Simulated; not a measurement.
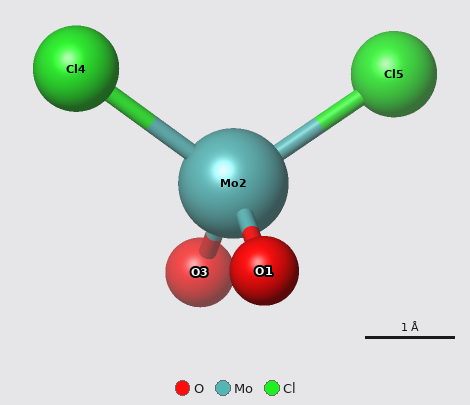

*The starting structure (ball-and-stick view, seen at a tilt; atoms are numbered from 1 in the order of the input). Sticks mark near contacts.*

Bond lengths as drawn: Cl–Mo 2.24 Å and Mo–O 1.66 Å.

**Geometry relaxation, with input and output: MoCl2O2**

- system: MoCl2O2, SMILES O=[Mo](=O)(Cl)Cl
- method: HF/3-21G, RHF

The geometry comes from this level: PBE0-D4/def2-TZVP. Figures and captions count atoms from 1; the log counts them from 0 in places.

**Input file**
```yaml
crystal:
  periodic: [false, false, false]
  atoms:
    - {symbol: O, position_ang: [0.160790, -0.193810, 1.710330]}
    - {symbol: Mo, position_ang: [0.067390, -0.061640, 0.055230]}
    - {symbol: O, position_ang: [1.227030, -1.074450, -0.573270]}
    - {symbol: Cl, position_ang: [-1.960190, -0.720580, -0.637400]}
    - {symbol: Cl, position_ang: [0.504990, 2.050480, -0.554890]}
basis:
  gaussian:
    orbitals: 3-21G.json
magnetization:
  spin_polarized: false
  initial_magnetization: 0
hamiltonian:
  xc: hf
relax:
  f_tol: 0.002
output: {orbitals: {seedname: orbitals}}
```

Machine: 1 thread of Arm Neoverse V1, 24 GiB of memory available, shared host.

Run as:
```bash
dft run job.yaml --threads 1 --pin off --max-ram 3480MiB --events-out events.jsonl --progress --plain --runs-dir runs
```

**Output**
```
The last accepted step is kept in runs//last_step.txt (removed where the run ends without a failure and the disk answers)
Functional definition: HF
  name "HF"
  exchange = exact_x
  correlation = 0
1022 factors; integrals over basis functions are off by at most 1.3e-4 eV
mean field evaluation 1: about -136595.6101 eV, gradient 7.4e1 eV
mean field evaluation 2: about -136595.7123 eV, gradient 7.4e1 eV
mean field evaluation 4: about -136607.8494 eV, gradient 1.0e1 eV
mean field evaluation 8: about -136608.0717 eV, gradient 3.7e-1 eV
mean field evaluation 16: about -136596.8347 eV, gradient 2.7e1 eV
mean field -136608.07391249 eV, -5020.2541200057 hartree, gradient 2.6e-5 eV, S^2 0.000000; 1 other end points of the search recorded, 0 dependent functions left out
the calculation of the forces begins
reference -136608.07391249 eV, -5020.2541200057 hartree; 46, 46 occupied and 37, 37 virtual orbitals, 1022 factors
relax step   1: F+E_penalty+E_count = -136608.07391249 eV  Δ(F+E_penalty+E_count) = +0.000e0 eV  max|allowed force component| = 1.828e0 eV/Å  Δτ_max = 0.0000 Å  (79 SCF iters, accepted)
these checks for a lower state are left out or cut short: starts, cluster_reference, orbital_swaps, neighbouring_geometries, increment
1022 factors; integrals over basis functions are off by at most 1.3e-4 eV
mean field evaluation 32: about -136608.2469 eV, gradient 7.4e-6 eV
mean field -136608.24691472 eV, -5020.2604777204 hartree, gradient 5.0e-5 eV, S^2 0.000000; 0 other end points of the search recorded, 0 dependent functions left out
the calculation of the forces begins
reference -136608.24691472 eV, -5020.2604777204 hartree; 46, 46 occupied and 37, 37 virtual orbitals, 1022 factors
relax step   2: F+E_penalty+E_count = -136608.24691472 eV  Δ(F+E_penalty+E_count) = -1.730e-1 eV  max|allowed force component| = 3.330e-1 eV/Å  Δτ_max = 0.1080 Å  (52 SCF iters, accepted)
these checks for a lower state are left out or cut short: starts, cluster_reference, orbital_swaps, neighbouring_geometries, increment
1022 factors; integrals over basis functions are off by at most 1.3e-4 eV
mean field -136608.25689253 eV, -5020.2608443981 hartree, gradient 6.4e-5 eV, S^2 0.000000; 0 other end points of the search recorded, 0 dependent functions left out
the calculation of the forces begins
reference -136608.25689253 eV, -5020.2608443981 hartree; 46, 46 occupied and 37, 37 virtual orbitals, 1022 factors
relax step   3: F+E_penalty+E_count = -136608.25689253 eV  Δ(F+E_penalty+E_count) = -9.978e-3 eV  max|allowed force component| = 3.897e-2 eV/Å  Δτ_max = 0.0179 Å  (55 SCF iters, accepted)
these checks for a lower state are left out or cut short: starts, cluster_reference, orbital_swaps, neighbouring_geometries, increment
1022 factors; integrals over basis functions are off by at most 1.3e-4 eV
mean field -136608.25692875 eV, -5020.2608457293 hartree, gradient 1.8e-5 eV, S^2 0.000000; 0 other end points of the search recorded, 0 dependent functions left out
the calculation of the forces begins
reference -136608.25692875 eV, -5020.2608457293 hartree; 46, 46 occupied and 37, 37 virtual orbitals, 1022 factors
relax step   4: F+E_penalty+E_count = -136608.25692875 eV  Δ(F+E_penalty+E_count) = -3.622e-5 eV  max|allowed force component| = 8.246e-3 eV/Å  Δτ_max = 0.0015 Å  (45 SCF iters, accepted)
these checks for a lower state are left out or cut short: starts, cluster_reference, orbital_swaps, neighbouring_geometries, increment
1022 factors; integrals over basis functions are off by at most 1.3e-4 eV
mean field -136608.25693265 eV, -5020.2608458727 hartree, gradient 2.0e-5 eV, S^2 0.000000; 0 other end points of the search recorded, 0 dependent functions left out
the calculation of the forces begins
reference -136608.25693265 eV, -5020.2608458727 hartree; 46, 46 occupied and 37, 37 virtual orbitals, 1022 factors
relax step   5: F+E_penalty+E_count = -136608.25693265 eV  Δ(F+E_penalty+E_count) = -3.901e-6 eV  max|allowed force component| = 1.214e-3 eV/Å  Δτ_max = 0.0006 Å  (41 SCF iters, accepted)
1022 factors; integrals over basis functions are off by at most 1.3e-4 eV
mean field evaluation 64: about -136608.2569 eV, gradient 2.1e-3 eV
```

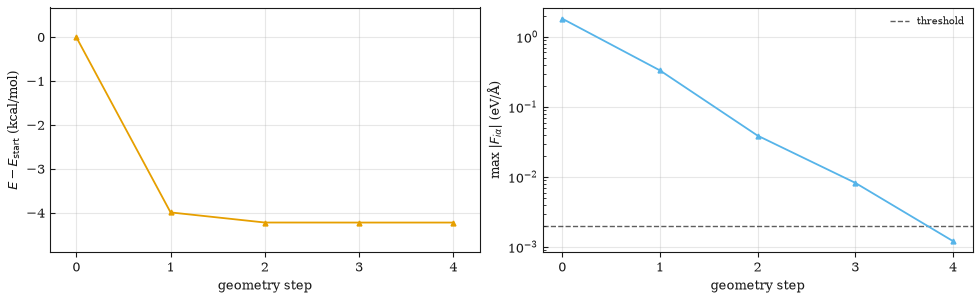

*Progress of the relaxation, step by step (the first geometry is step 0 here and step 1 in the log).*

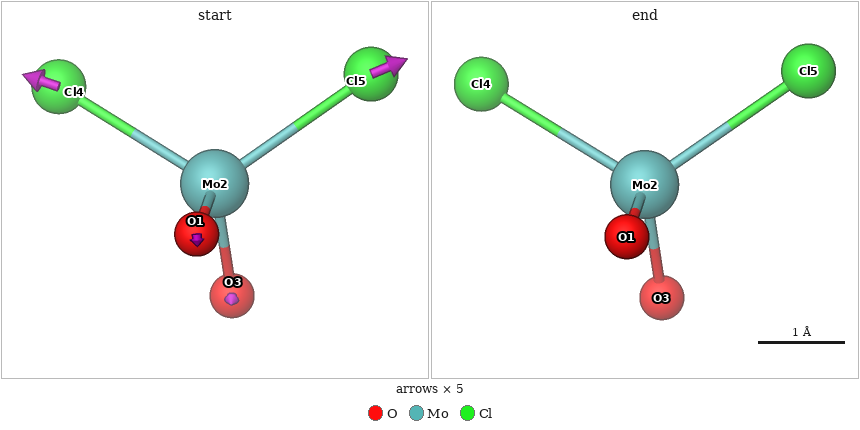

*Before (left) and after (right) the relaxation, at one scale (ball-and-stick view, seen at a tilt). The pink arrows give the displacements, magnified 5 times.*

After 4 geometry steps the energy has fallen by 4.22 kcal/mol. The largest force component goes from 1.8 to 0.0012 eV/Å. The largest moves after the best rigid fit, 0.095 Å, are those of Cl4 and Cl5. By element the largest moves are Cl 0.095 Å, O 0.032 Å, Mo 0.012 Å. Among the contacts that change: Mo2–Cl4 2.242 → 2.341 Å. (Atoms are counted from 1 in the order of the input.)

```
mean field -136608.25693265 eV, -5020.2608458727 hartree, gradient 2.0e-5 eV, S^2 0.000000; 2 other end points of the search recorded, 0 dependent functions left out
the calculation of the forces begins
reference -136608.25693265 eV, -5020.2608458727 hartree; 46, 46 occupied and 37, 37 virtual orbitals, 1022 factors
Total energy: -136608.25693265 eV, -5020.2608458727 hartree
Atom 0 at     0.184510    -0.215082     1.712962 Å, force     0.000396    -0.000329     0.000909 eV/Å
Atom 1 at     0.075046    -0.068571     0.061482 Å, force    -0.001214     0.001006    -0.000959 eV/Å
Atom 2 at     1.239386    -1.086300    -0.546280 Å, force     0.000833    -0.000628     0.000037 eV/Å
Atom 3 at    -2.040956    -0.766853    -0.657258 Å, force     0.000020     0.000081    -0.000003 eV/Å
Atom 4 at     0.542025     2.136807    -0.570905 Å, force    -0.000035    -0.000131     0.000015 eV/Å
Dipole moment:     0.077645    -0.070944     0.063612 e Å
```

**Trajectory as extended XYZ (Å, eV, eV/Å), 5 frames, from step=1 to step=5**
```
5
Properties=species:S:1:pos:R:3:forces:R:3 step=1 energy=-136608.07391
O     0.1608   -0.1938    1.7103    0.0988  -0.0931   0.1584
Mo    0.0674   -0.0616    0.0552    1.1413  -1.0436   0.9352
O     1.2270   -1.0744   -0.5733    0.1509  -0.1359   0.0467
Cl   -1.9602   -0.7206   -0.6374   -1.7548  -0.5550  -0.6053
Cl    0.5050    2.0505   -0.5549    0.3638   1.8276  -0.5350
5
Properties=species:S:1:pos:R:3:forces:R:3 step=2 energy=-136608.24691
O     0.1873   -0.2181    1.7244    0.0245  -0.0114  -0.3220
Mo    0.0834   -0.0761    0.0683   -0.0967   0.0869  -0.0787
O     1.2484   -1.0943   -0.5480   -0.2065   0.1791   0.1724
Cl   -2.0554   -0.7625   -0.6656    0.3222   0.0784   0.1201
Cl    0.5363    2.1510   -0.5791   -0.0434  -0.3330   0.1082
5
Properties=species:S:1:pos:R:3:forces:R:3 step=3 energy=-136608.25689
O     0.1840   -0.2144    1.7140    0.0048  -0.0047  -0.0390
Mo    0.0753   -0.0691    0.0618    0.0222  -0.0170   0.0169
O     1.2399   -1.0865   -0.5475   -0.0244   0.0198   0.0240
Cl   -2.0405   -0.7661   -0.6574   -0.0037  -0.0022  -0.0008
Cl    0.5414    2.1360   -0.5709    0.0011   0.0041  -0.0012
5
Properties=species:S:1:pos:R:3:forces:R:3 step=4 energy=-136608.25693
O     0.1842   -0.2155    1.7131    0.0021   0.0022  -0.0055
Mo    0.0754   -0.0683    0.0615    0.0001  -0.0082   0.0032
O     1.2392   -1.0867   -0.5463   -0.0020   0.0050   0.0027
Cl   -2.0405   -0.7666   -0.6571   -0.0016   0.0001  -0.0010
Cl    0.5417    2.1370   -0.5712    0.0015   0.0009   0.0005
5
Properties=species:S:1:pos:R:3:forces:R:3 step=5 energy=-136608.25693
O     0.1845   -0.2151    1.7130    0.0004  -0.0003   0.0009
Mo    0.0750   -0.0686    0.0615   -0.0012   0.0010  -0.0010
O     1.2394   -1.0863   -0.5463    0.0008  -0.0006   0.0000
Cl   -2.0410   -0.7669   -0.6573    0.0000   0.0001   0.0000
Cl    0.5420    2.1368   -0.5709    0.0000  -0.0001   0.0000
```

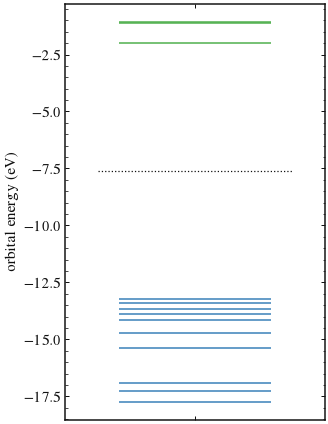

*Orbital energies near the frontier; the dotted line parts filled from empty levels, and levels within 0.02 eV of each other stand side by side.*

Highest filled −13.21 eV, lowest empty −2.00 eV, 11.21 eV apart.

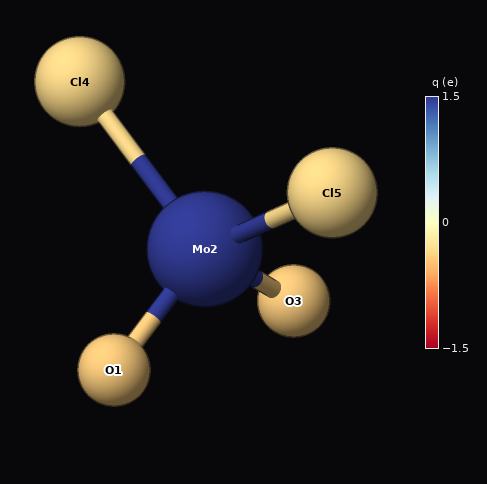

*Mulliken charges, as the colour of each atom (ball-and-stick view, seen at a tilt; atoms are numbered from 1 in the order of the input).*

By element: O −0.41, Mo +1.46 and Cl −0.32 e.

**Results in brief**

- outcome: converged
- total energy: −5020.260846 hartree
- basis functions: 83
- largest force: 0.002 eV/Å
- SCF solution under orbital rotations: stable
- HOMO: −13.21 eV
- LUMO: −2.00 eV
- dipole moment: 0.59 D
- wall time: 27 s
- peak memory: 0.23 GiB
